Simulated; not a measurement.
# How the atoms sit in SiTe₂

SiTe₂ (space group P4₂/nmc, No. 137), with a = 3.933 Å and c = 11.716 Å. Cell and atoms were relaxed with PBEsol.

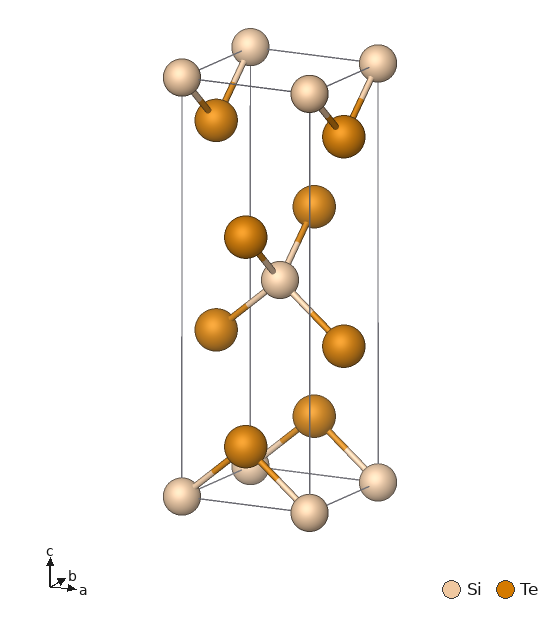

Thin lines mark the conventional cell.

Around each Si lie four Te, at the corners of a distorted tetrahedron, 2.55 Å away. Each Te has two Si neighbours, 2.55 Å away. The bonds drawn link the atoms into layers; none run from one layer to the next.

With 2 formula units in a cell of 181.2 Å³ the density is 5.19 g/cm³. This arrangement was built for the calculation; it isn't taken from a measured crystal.

The run (cell relaxation, PBEsol, SiTe2, 6 atoms, k-mesh 6×6×6, cutoff 420 eV) took 2.1 min on 4 threads of Arm Neoverse V2, shared host.
